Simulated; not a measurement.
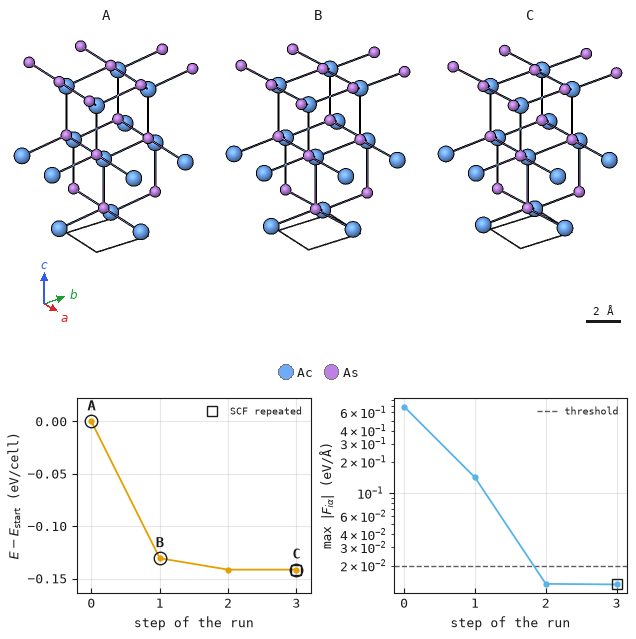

Frames of a relaxation of a slab of composition AcAs (cut from the F-43m phase), marked on the history of the run. A ball-and-stick model of the cell of the calculation, outlined in the plane, without the vacuum, seen slightly off an axis.

The slab is the (1 1 1) face of AcAs.

All numbers below come from DFT PBE, scalar-relativistic, plane waves, PAW. Set-up: plane-wave cutoff 600 eV; k-point mesh 6 × 6 × 1; occupations gaussian; smearing width 0.05 eV; no spin polarisation; dipole correction; atoms relaxed in a fixed cell; force threshold 0.02 eV/Å; at most 60 steps.

Q: What happens along the run?

A: The atom that moves furthest relative to the structure's centre is an As atom (0.27 Å along the normal (−c)). By element the largest moves are As 0.27 Å, Ac 0.23 Å. The cell stays as it was. Among the contacts that change: Ac–As 3.054 → 3.182 Å, Ac–As 3.054 → 3.136 Å, Ac–As 3.054 → 2.973 Å. Among the angles between lasting bonds that change: As–Ac–As 109.5° → 104.4°, As–Ac–As 109.5° → 114.0°, Ac–As–Ac 109.5° → 114.0°. After 2 accepted moves (3 points after the start) the energy has fallen by 0.141 eV per cell of the calculation. Largest force component: 0.68 eV/Å at the start, 0.013 eV/Å at the end. 1 step only repeated the SCF at the same geometry. From step 0 to 1: an As atom moves most (0.19 Å), energy −0.131 eV per cell of the calculation. From step 1 to 3: an Ac atom moves most (0.08 Å), energy −10.9 meV per cell of the calculation.

Timing: the PBE relaxation behind this (6 atoms in its input) took 2.4 min on 2 threads of Arm Neoverse V1, with a peak memory of 1.9 GiB. Launch command: `dft run input.yaml --threads 2 --pin off --max-ram 4096MiB --backend cpu --events-out ev --progress --plain --runs-dir out`. The host was shared, and the program was a development build.
